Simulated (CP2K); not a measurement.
# C2H2ClFHfO (SMILES C#[C][Hf]([OH])([F])[Cl]), step by step

Aim: a structure relaxation (IPEA1-xTB), then the harmonic vibrations of C2H2ClFHfO. 

Program for the calculation: CP2K 2026.2.

4 further runs of the same task are left out: 3 that didn't finish, 1 set aside as unsound or not needed.

## 1. Starting point

C2H2ClFHfO has 8 atoms, charge 0, and is taken as a singlet. As SMILES, `C#[C][Hf]([OH])([F])[Cl]`. Geometry: a GFN2-xTB relaxation, a rough one for these elements and not checked as a minimum. This is one conformer, not always the lowest. The run starts from this shape.

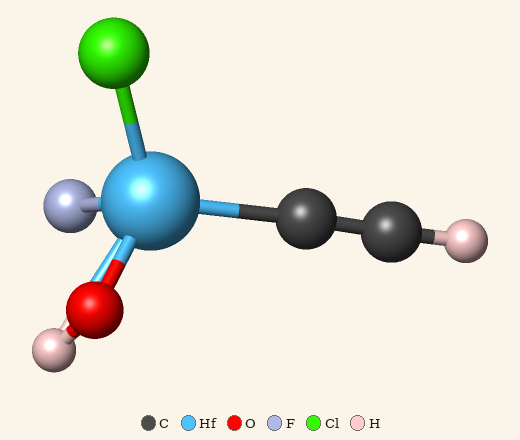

The structure, seen from a chosen angle (carbon dark grey, hafnium blue, oxygen red, fluorine light blue, chlorine green, hydrogen pink).

## 2. A structure relaxation at IPEA1-xTB (run 1)

File job.inp:

```
&FORCE_EVAL
 METHOD QS
 &DFT
  &QS
   METHOD XTB
   EPS_DEFAULT 1.0E-10
   &XTB
    GFN_TYPE TBLITE
    &TBLITE
     METHOD IPEA1
    &END
    CHECK_ATOMIC_CHARGES F
   &END
  &END
  &POISSON
   PERIODIC NONE
   POISSON_SOLVER ANALYTIC
  &END
  &SCF
   SCF_GUESS ATOMIC
   EPS_SCF 1.0E-07
   MAX_SCF 150
   ADDED_MOS 4
   &DIAGONALIZATION
    ALGORITHM STANDARD
   &END
   &MIXING
    METHOD DIRECT_P_MIXING
    ALPHA 0.4
   &END
  &END
  ! extra output
  &PRINT
   &MOMENTS
    PERIODIC F
    REFERENCE COM
    MAX_MOMENT 1
   &END
   &MULLIKEN OFF
   &END
   &HIRSHFELD OFF
   &END
  &END
 &END
 &SUBSYS
  &CELL
   ABC 14.7 14.8 12.9
   PERIODIC NONE
  &END
  &COORD
   C      1.542930    -1.850460    -0.923290
   C      0.946800    -0.918510    -0.435900
   Hf    -0.209210     0.745290     0.369550
   O     -1.830430     0.229290     1.144500
   F     -0.963500     1.820120    -0.985350
   Cl     1.029870     2.201340     1.581900
   H      2.090710    -2.643090    -1.357320
   H     -2.607170     0.416020     0.605900
  &END
  &TOPOLOGY
   &CENTER_COORDINATES
   &END
  &END
 &END
&END

&MOTION
 &GEO_OPT
  OPTIMIZER BFGS
  MAX_ITER 100
  MAX_FORCE 1.0E-04
  RMS_FORCE 6.7E-05
 &END
 ! extra output
 &PRINT
  &TRAJECTORY
   &EACH
    GEO_OPT 1
   &END
  &END
  &FORCES ON
   &EACH
    GEO_OPT 1
   &END
  &END
  &RESTART OFF
  &END
  &RESTART_HISTORY OFF
  &END
 &END
&END

&GLOBAL
 PROJECT_NAME job
 RUN_TYPE GEO_OPT
 PRINT_LEVEL LOW
&END
```

Run with:

```bash
OMP_NUM_THREADS=1 cp2k.psmp job.inp > job.out
```

Output:

```text
CP2K| version string:                                       CP2K version 2026.2
 CP2K| Input file name                                                   job.inp

 GLOBAL| Basis set file name                                           BASIS_SET
 GLOBAL| Potential file name                                           POTENTIAL
 GLOBAL| Coordinate file name                                      __STD_INPUT__
 GLOBAL| Method name                                                        CP2K
 GLOBAL| Project name                                                        job
 GLOBAL| Run type                                                        GEO_OPT
 GLOBAL| FFT library                                                       FFTW3
 GLOBAL| Diagonalization library                                       ScaLAPACK
 GLOBAL| Global print level                                                  LOW
 GLOBAL| Total number of message passing processes                             1
 GLOBAL| Number of threads for this process                                    1
 GLOBAL| CPU model name                                 Intel(R) Xeon(R) 6975P-C

 GENERATE|  Preliminary Number of Bonds generated:                             0
 GENERATE|  Achieved consistency in connectivity generation.

                  #####   #####        #     #   #     #       #
                 #     # #     #      #    ##### #     #   # #####  ####
                 #     # #           #       #   ###   #       #   #    #
                 #     #  #####     #        #   #  #  #   #   #   ######
                 #   # #       #   #         #   #   # #   #   #   #
                 #    #  #     #  #          #   #  #  # # #   #    #   #
                  #### #  #####  #           #   ###   ##  #   #     ###

                                   IPEA1-xTB
                                 Version 0.0

 TOTAL NUMBERS AND MAXIMUM NUMBERS

  Total number of            - Atomic kinds:                                   6
                             - Atoms:                                          8
                             - Shell sets:                                    22
                             - Shells:                                        22
                             - Primitive Cartesian functions:                138
                             - Cartesian basis functions:                     44
                             - Spherical basis functions:                     42

  Maximum angular momentum of the orbital basis functions:                     2

 SCF PARAMETERS         Density guess:                                    ATOMIC
                        --------------------------------------------------------
                        max_scf:                                             150
                        max_scf_history:                                       0
                        max_diis:                                              4
                        --------------------------------------------------------
                        eps_scf:                                        1.00E-07
                        eps_scf_history:                                0.00E+00
                        eps_diis:                                       1.00E-01
                        eps_eigval:                                     1.00E-05
                        --------------------------------------------------------
                        level_shift [a.u.]:                             0.000000
                        added MOs                                        25    0
                        --------------------------------------------------------
                        Mixing method:                           DIRECT_P_MIXING
                        --------------------------------------------------------
                        Smear method:                                FERMI_DIRAC
                        Electronic temperature [K]:                        300.0
                        Electronic temperature [a.u.]:                  9.50E-04
                        Accuracy threshold:                             1.00E-06
                        --------------------------------------------------------
                        No outer SCF

 BFGS| Use rational function optimization for step estimation:                NO
 BFGS| Use model Hessian for initial guess:                                  YES
 BFGS| Restart Hessian:                                                       NO
 BFGS| Trust radius:                                                       0.472

 *******************************************************************************
 ***                     STARTING GEOMETRY OPTIMIZATION                      ***
 ***                                   BFGS                                  ***
 *******************************************************************************

 Extrapolation method: initial_guess

 Number of electrons:                                                         34
 Number of occupied orbitals:                                                 17
 Number of molecular orbitals:                                                42

 Number of orbital functions:                                                 42
 Number of independent orbital functions:                                     42

 SCF WAVEFUNCTION OPTIMIZATION

[... 81 lines left out ...]
  Step     Update method      Time    Convergence         Total energy    Change
[... 53 lines left out ...]
 OPT| Convergence limit for RMS step size                           0.0015000000
[... 58 lines left out ...]
 TB_DIPOLE| Moment [a.u.]          -0.41604025      -0.85112488      -0.06385854
[... 71 lines left out ...]
  Electronic entropic energy:                                  -0.00000000000000
[... 71 lines left out ...]
  *** SCF run converged in    10 steps ***
[... 39 lines left out ...]
 OPT| RMS step size is converged                                              NO
[... 57 lines left out ...]
 TB_DIPOLE| Moment [Debye]         -1.34311171      -2.32226924       0.16839908
[... 72 lines left out ...]
  Fermi energy:                                                -0.35060060298723
[... 72 lines left out ...]
  Core Hamiltonian energy:                                    -21.99845653245949
[... 40 lines left out ...]
 OPT| Convergence limit for maximum gradient                        0.0001000000
[... 55 lines left out ...]
 TB_DIPOLE| Derivative [a.u.]       0.00000000       0.00000000       0.00000000
[... 72 lines left out ...]
  Total energy:                                               -21.62929327357354
[... 72 lines left out ...]
  Repulsive potential energy:                                   0.22942035688712
[... 40 lines left out ...]
 OPT| Maximum gradient is converged                                           NO
[... 61 lines left out ...]
 OPT| Total energy [hartree]                                      -21.6296748276
[... 67 lines left out ...]
  Total energy (extrapolated to T->0):                        -21.62977122299263
[... 71 lines left out ...]
  Electrostatic energy:                                         0.14744478105846
[... 42 lines left out ...]
 OPT| Convergence limit for RMS gradient                            0.0000670000
[... 67 lines left out ...]
 OPT| Convergence limit for maximum step size                       0.0030000000
[... 57 lines left out ...]
 TB_DIPOLE| Dipole type                                             non-periodic
[... 54 lines left out ...]
  Total energy:                                               -21.62989481821111
[... 71 lines left out ...]
  Repulsive potential energy:                                   0.23069715718599
[... 40 lines left out ...]
 OPT| Maximum gradient is converged                                           NO
[... 59 lines left out ...]
 OPT| Total energy [hartree]                                      -21.6299330734
[... 65 lines left out ...]
  Total energy (extrapolated to T->0):                        -21.62993211083025
[... 70 lines left out ...]
  Electrostatic energy:                                         0.14748310270818
[... 42 lines left out ...]
 OPT| Convergence limit for RMS gradient                            0.0000670000
[... 66 lines left out ...]
 OPT| Convergence limit for maximum step size                       0.0030000000
[... 57 lines left out ...]
 TB_DIPOLE| Dipole type                                             non-periodic
[... 68 lines left out ...]
  Self-consistent dispersion energy:                            0.00000000000000
[... 42 lines left out ...]
 OPT| RMS gradient is converged                                              YES
[... 66 lines left out ...]
 OPT| Maximum step size is converged                                          NO
[... 57 lines left out ...]
 TB_DIPOLE| Ref. Point [Bohr]      14.21359393      16.00745111      12.55531262
[... 68 lines left out ...]
  Non-self consistent dispersion energy:                       -0.00263478832783
[... 60 lines left out ...]
  Step     Update method      Time    Convergence         Total energy    Change
[... 49 lines left out ...]
 OPT| Convergence limit for RMS step size                           0.0015000000
[... 55 lines left out ...]
 TB_DIPOLE| Moment [a.u.]          -0.81085235      -0.98035764       0.16640976
[... 70 lines left out ...]
  Electronic entropic energy:                                  -0.00000000000000
[... 70 lines left out ...]
  *** SCF run converged in     9 steps ***
[... 39 lines left out ...]
 OPT| RMS step size is converged                                              NO
[... 55 lines left out ...]
 TB_DIPOLE| Moment [Debye]         -2.06161089      -2.49104641       0.42248571
[... 69 lines left out ...]
  Fermi energy:                                                -0.34728830170259

  Total energy:                                               -21.62993344441679
  Total energy (extrapolated to T->0):                        -21.62993344441679

 TB_DIPOLE| Dipole type                                             non-periodic
 TB_DIPOLE| Ref. Point [Bohr]      14.21566674      16.01860627      12.55163218
 TB_DIPOLE| Moment [a.u.]          -0.81049888      -0.98001633       0.16625510
 TB_DIPOLE| Moment [Debye]         -2.06008248      -2.49095280       0.42257826
 TB_DIPOLE| Derivative [a.u.]       0.00000000       0.00000000       0.00000000

 ENERGY| Total FORCE_EVAL ( QS ) energy [hartree]            -21.629933444416789

 OPT| **************************************************************************
 OPT| Step number                                                             32
 OPT| Optimization method                                                   BFGS
 OPT| Total energy [hartree]                                      -21.6299334444
 OPT| Effective energy change [hartree]                            -0.0000008230
 OPT| Predicted energy change [hartree]                            -0.0000001207
 OPT| Scaling factor                                                0.0000000000
 OPT| Step size                                                     0.0029644411
 OPT| Trust radius                                                  0.4724315332
 OPT| Decrease in energy                                                      NO
 OPT| Used time [s]                                                        0.019
 OPT|
 OPT| Maximum step size                                             0.0029644411
 OPT| Convergence limit for maximum step size                       0.0030000000
 OPT| Maximum step size is converged                                         YES
 OPT|
 OPT| RMS step size                                                 0.0010930971
 OPT| Convergence limit for RMS step size                           0.0015000000
 OPT| RMS step size is converged                                             YES
 OPT|
 OPT| Maximum gradient                                              0.0000421982
 OPT| Convergence limit for maximum gradient                        0.0001000000
 OPT| Maximum gradient is converged                                          YES
 OPT|
 OPT| RMS gradient                                                  0.0000202178
 OPT| Convergence limit for RMS gradient                            0.0000670000
 OPT| RMS gradient is converged                                              YES
 OPT| **************************************************************************
 OPT| Estimated peak process memory after this step [MiB]                    194

 *******************************************************************************
 ***                    GEOMETRY OPTIMIZATION COMPLETED                      ***
 *******************************************************************************

 write_final_structure: Optimization converged, writing XYZ file gladly:
  job-FINAL-1_32.xyz

 write_final_structure: Optimization converged, writing CIF file gladly:
  job-FINAL-1_32.cif

 write_final_structure: Done!

                    Reevaluating energy at the minimum

 Extrapolation method: ASPC

 Number of electrons:                                                         34
 Number of occupied orbitals:                                                 17
 Number of molecular orbitals:                                                42

 Number of orbital functions:                                                 42
 Number of independent orbital functions:                                     42

 SCF WAVEFUNCTION OPTIMIZATION

  Step     Update method      Time    Convergence         Total energy    Change
  ------------------------------------------------------------------------------
     1 TBLite/Diag 0.40E+00    0.0     0.00000007       -21.6299334416 -2.16E+01

  *** SCF run converged in     1 steps ***

  Core Hamiltonian energy:                                    -22.00577323030035
  Repulsive potential energy:                                   0.23097455214876
  Electrostatic energy:                                         0.14750116600623
  Self-consistent dispersion energy:                            0.00000000000000
  Non-self consistent dispersion energy:                       -0.00263592940757
  Correction for halogen bonding:                               0.00000000000000
  Electronic entropic energy:                                  -0.00000000000000
  Fermi energy:                                                -0.34728831003004

  Total energy:                                               -21.62993344155292
  Total energy (extrapolated to T->0):                        -21.62993344155292

 TB_DIPOLE| Dipole type                                             non-periodic
 TB_DIPOLE| Ref. Point [Bohr]      14.21566674      16.01860627      12.55163218
 TB_DIPOLE| Moment [a.u.]          -0.81049918      -0.98001662       0.16625521
 TB_DIPOLE| Moment [Debye]         -2.06008323      -2.49095354       0.42257857
 TB_DIPOLE| Derivative [a.u.]       0.00000000       0.00000000       0.00000000

 ENERGY| Total FORCE_EVAL ( QS ) energy [hartree]            -21.629933441552918

 MEMORY| Estimated peak process memory [MiB]                                 194

 -------------------------------------------------------------------------------
 -                                                                             -
 -                                T I M I N G                                  -
 -                                                                             -
 -------------------------------------------------------------------------------
 SUBROUTINE                       CALLS  ASD         SELF TIME        TOTAL TIME
                                MAXIMUM       AVERAGE  MAXIMUM  AVERAGE  MAXIMUM
 CP2K                                 1  1.0    0.003    0.003    0.753    0.753
 cp_geo_opt                           1  2.0    0.000    0.000    0.744    0.744
 geoopt_bfgs                          1  3.0    0.004    0.004    0.744    0.744
 cp_eval_at                          34  4.0    0.003    0.003    0.722    0.722
 qs_forces                           33  5.0    0.002    0.002    0.714    0.714
 qs_energies                         34  6.0    0.001    0.001    0.593    0.593
 scf_env_do_scf                      34  7.0    0.001    0.001    0.445    0.445
 scf_env_do_scf_inner_loop          343  8.0    0.020    0.020    0.443    0.443
 qs_scf_new_mos                     343  9.0    0.002    0.002    0.375    0.375
 cp_dbcsr_plus_fm_fm_t              410 10.8    0.003    0.003    0.202    0.202
 calculate_dm_sparse                377 10.0    0.001    0.001    0.187    0.187
 dbcsr_multiply_generic             565 12.0    0.011    0.011    0.180    0.180
 init_scf_run                        34  7.0    0.000    0.000    0.098    0.098
 make_m2s                          1130 13.0    0.006    0.006    0.095    0.095
 dbcsr_complete_redistribute       1817 12.2    0.043    0.043    0.092    0.092
 -------------------------------------------------------------------------------

 -------------------------------------------------------------------------------
```

Wall time 1.6 s (1 thread of Intel Xeon 6975P-C (Granite Rapids), shared host); peak memory 0.19 GiB.

Step by step:

| step | energy from the first frame kept (eV) | largest force (eV/Å) |
| --- | --- | --- |
| 1 | 0.0000 | 0.5707 |
| 3 | -0.0491 | 0.8210 |
| 5 | -0.1041 | 0.5455 |
| 7 | -0.1336 | 1.1007 |
| 9 | -0.1513 | 0.1941 |
| 11 | -0.1617 | 0.1279 |
| 13 | -0.1658 | 0.0551 |
| 15 | -0.1669 | 0.0578 |
| 17 | -0.1684 | 0.0314 |
| 19 | -0.1687 | 0.0373 |
| 21 | -0.1686 | 0.0277 |
| 23 | -0.1688 | 0.0096 |
| 25 | -0.1690 | 0.0144 |
| 27 | -0.1691 | 0.0082 |
| 29 | -0.1689 | 0.0107 |
| 31 | -0.1687 | 0.0042 |
| 33 | -0.1688 | 0.0026 |

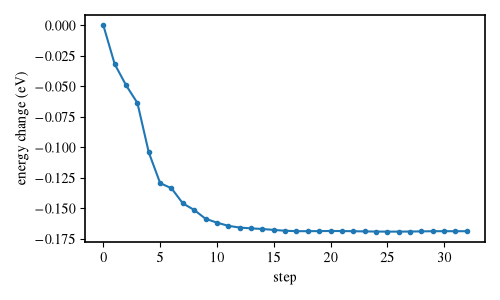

Energy along the run.

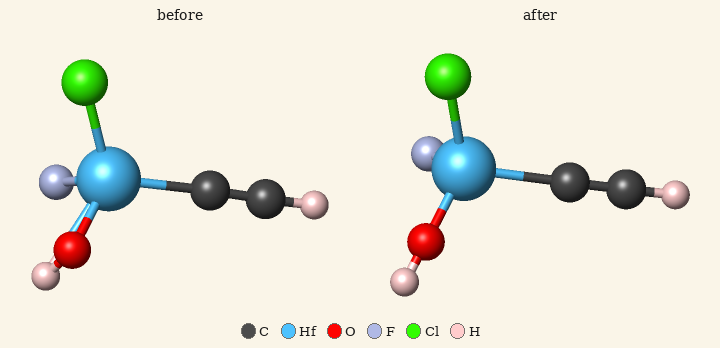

Before and after, at one scale.

After the run. Bond lengths: C1–C2 1.216 Å, C2–Hf3 2.258 Å, Hf3–O4 1.847 Å, Hf3–F5 1.825 Å, Hf3–Cl6 2.280 Å, C1–H7 1.059 Å, O4–H8 0.969 Å. Angles: C1–C2–Hf3 176.3°, C2–Hf3–O4 111.8°, C2–Hf3–F5 105.5°, C2–Hf3–Cl6 109.5°, O4–Hf3–F5 107.3°, O4–Hf3–Cl6 116.3°, F5–Hf3–Cl6 105.7°, C2–C1–H7 179.4°, Hf3–O4–H8 169.9°.

(Part 1 of 2 ends here.)
